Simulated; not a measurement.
# BCl2H6NSi: the cost of one run

All numbers below are computed with an electronic-structure code (RKS PBE/6-31G*).

### Step 1. The system as given

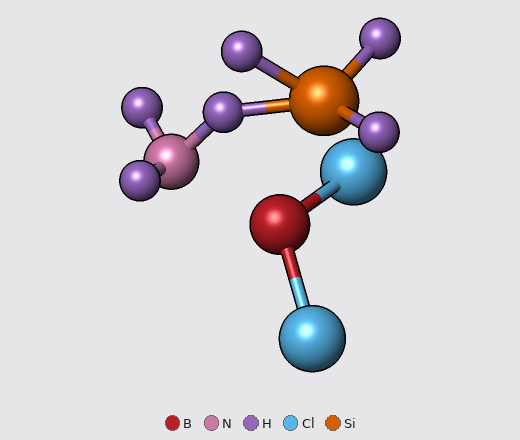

Start, viewed from a chosen angle; boron red, nitrogen pink, hydrogen purple, chlorine blue, silicon orange.

Structure file:

```xyz
11

B     0.0000    0.0000    0.0000
N     0.0000    0.0000    1.9000
H    -0.8770   -0.2713    2.4300
H     0.8770    0.2713    2.4300
Cl    1.6108    0.0000   -0.9300
Cl   -1.6108    0.0000   -0.9300
Si   -0.6546    2.0324    0.7095
H    -1.9991    2.3119    0.2137
H    -0.6593    2.0609    2.1692
H     0.2691    3.0450    0.2066
H    -0.3499    1.0863    1.7779
```

### Step 2. Pulling towards end A

Springs on the bonds that form and break draw the guess towards this end; the thresholds are loose.

Contents of input.yaml:

```yaml
crystal:
  periodic: [false, false, false]
  atoms:
    - { symbol: B, position_ang: [0.0, 0.0, 0.0] }
    - { symbol: "N", position_ang: [0.0, 0.0, 1.9] }
    - { symbol: H, position_ang: [-0.877, -0.2713, 2.43] }
    - { symbol: H, position_ang: [0.877, 0.2713, 2.43] }
    - { symbol: Cl, position_ang: [1.6108, 0.0, -0.93] }
    - { symbol: Cl, position_ang: [-1.6108, 0.0, -0.93] }
    - { symbol: Si, position_ang: [-0.6546, 2.0324, 0.7095] }
    - { symbol: H, position_ang: [-1.9991, 2.3119, 0.2137] }
    - { symbol: H, position_ang: [-0.6593, 2.0609, 2.1692] }
    - { symbol: H, position_ang: [0.2691, 3.045, 0.2066] }
    - { symbol: H, position_ang: [-0.3499, 1.0863, 1.7779] }
basis:
  gaussian: { orbitals: "6-31G*" }
hamiltonian:
  xc: pbe
relax:
  f_tol: 0.15
  max_steps: 25
  restrain:
    - { distance: [0, 6], at: 3.15, k: 30.0 }
    - { distance: [10, 1], at: 2.26, k: 30.0 }
    - { distance: [0, 1], at: 1.55, k: 30.0 }
    - { distance: [10, 6], at: 1.46, k: 30.0 }
```

Run with:

```sh
dft run input.yaml --threads 2 --pin off --max-ram 3072MiB --backend cpu --events-out ev --progress --plain --runs-dir out
```

**Question.** How long does this run take on 2 threads of Intel Xeon 6975P-C (Granite Rapids), shared host, and how much memory does it need?

About 23 s, with a peak of 0.17 GiB.
